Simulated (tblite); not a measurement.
# Run report: C$_{3}$H$_{11}$NSi$_{2}$, relaxed scan

C$_{3}$H$_{11}$NSi$_{2}$, computed with GFN2-xTB relaxed scan under a harmonic restraint, gas phase (tblite 0.8.0).

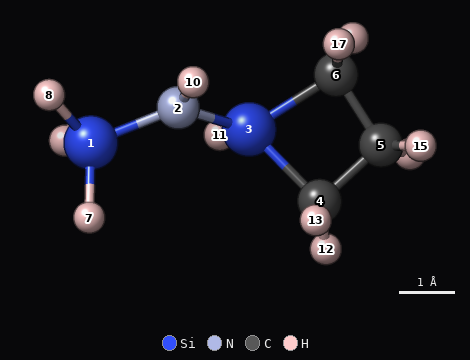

*The input geometry (ball-and-stick view, seen at a tilt; atoms are numbered from 1 in the order of the input).*

Bond lengths as drawn: C–C 1.54 Å, C–H 1.09 Å, C–Si 1.91 Å, H–N 1.01 Å, H–Si 1.46 to 1.47 Å and N–Si 1.73 Å.

### Input
```
{"job": {"xc": "GFN2-xTB", "basis": "xTB", "coordinate": [["t", [3, 4, 5, 2], 1.0]], "kind": "drive"}, "charge": 0, "multiplicity": 1}
Si     2.796365     1.237533    -0.318457
N      1.192070     0.977402     0.282613
Si     0.220819    -0.448209     0.167022
C     -1.037785    -0.682945    -1.255256
C     -2.173717    -0.865030    -0.228867
C     -1.467761    -0.378341     1.050771
H      2.818355     1.353680    -1.781220
H      3.248328     2.486053     0.296228
H      3.591117     0.087252     0.101085
H      0.680855     1.818249     0.499715
H      1.085297    -1.593227     0.447777
H     -0.920361    -1.526801    -1.930800
H     -1.190593     0.203286    -1.869707
H     -2.443957    -1.916212    -0.139528
H     -3.076413    -0.304565    -0.471019
H     -1.627461    -1.024559     1.909418
H     -1.789812     0.621773     1.335029
```

The first line tells a small driver script what to run in tblite; the rest is the geometry in Å.

Run on 1 CPU thread, shared host.

Command:
```bash
OMP_NUM_THREADS=1 python <driver script> task.json out
```

### What the program printed
```
point  coordinate     E/eV
  0     -6.800     -501.44806
  1     -0.100     -501.44233
  2      6.500     -501.43672
  3     13.000     -501.42873
```

### Summary

```json
{"quantity": "outcome", "value": "converged"}
{"quantity": "wall time", "value": "1.1 s"}
{"quantity": "peak memory", "value": "0.19 GiB"}
```

Hardware: one thread of Intel Xeon Platinum 8488C. The machine was shared with other jobs.
